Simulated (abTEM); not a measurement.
# Mg₂Ge seen along [001] in a scanning transmission electron microscope

Mg₂Ge in the cubic space group Fm3̄m, with a = 6.418 Å. Multislice simulation (abTEM) with 100 keV electrons focused to a probe of 18 mrad half-angle, through 38 Å of crystal along [001], averaged over 2 snapshots of vibrating atoms. The potential is that of free atoms plus the change by bonding from a PBE density from GPAW (a 450 eV cutoff and 6 × 6 × 6 k-points). The annular bright-field detector collects from 9 to 18 mrad. Columns that are equal by symmetry are averaged. Symbols in the lower left quarter mark the atom columns.

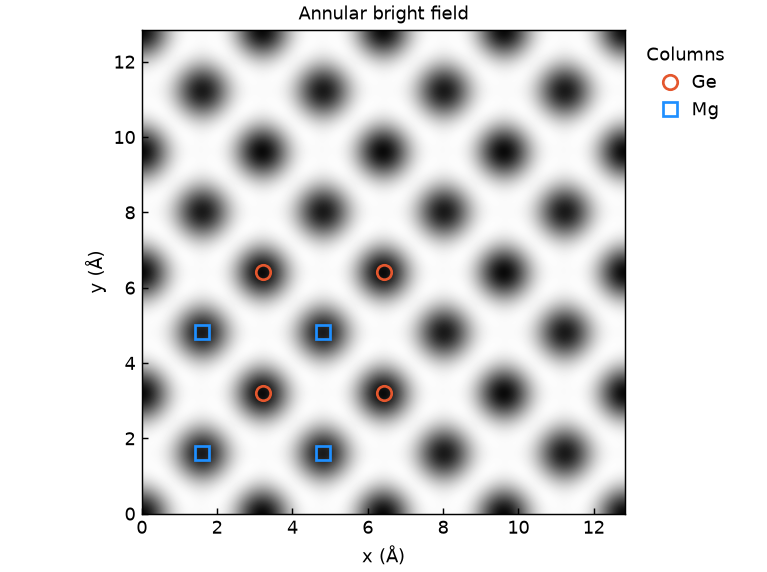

In the annular bright field atoms are dark: the Ge column lies about 33 % under the open gap and Mg about 31 %. In the length of one repeat the Mg column holds two atoms and the Ge column one.

Cost of the run (abTEM, STEM image, Mg2Ge): 11 s of wall time on 1 thread of Arm Neoverse V1, shared host.
